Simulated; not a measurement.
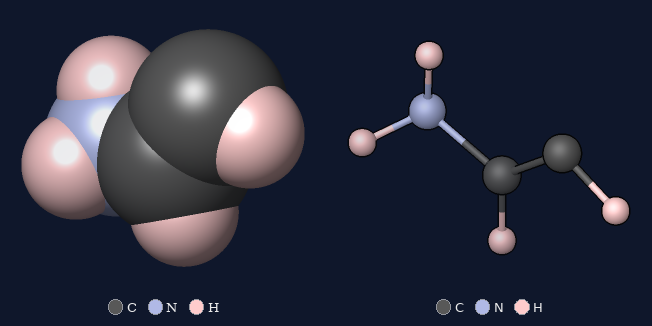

Both panels show the same species.

Charge −1, singlet. Computed geometry: PBE0-D4/def2-TZVPD optimisation. No frequency run is at hand to confirm it as a minimum.

> What is the molecular formula?

C₂H₄N⁻, 7 atoms: 2 carbon, 4 hydrogen and 1 nitrogen.

> Which point group does it belong to?

C1.

Cost: the PBE0-D4/def2-TZVPD relaxation behind this (7 atoms in its input) took 17 s (wall time) on 2 threads of Arm Neoverse V2. The host was shared with other jobs. The program was a development build.
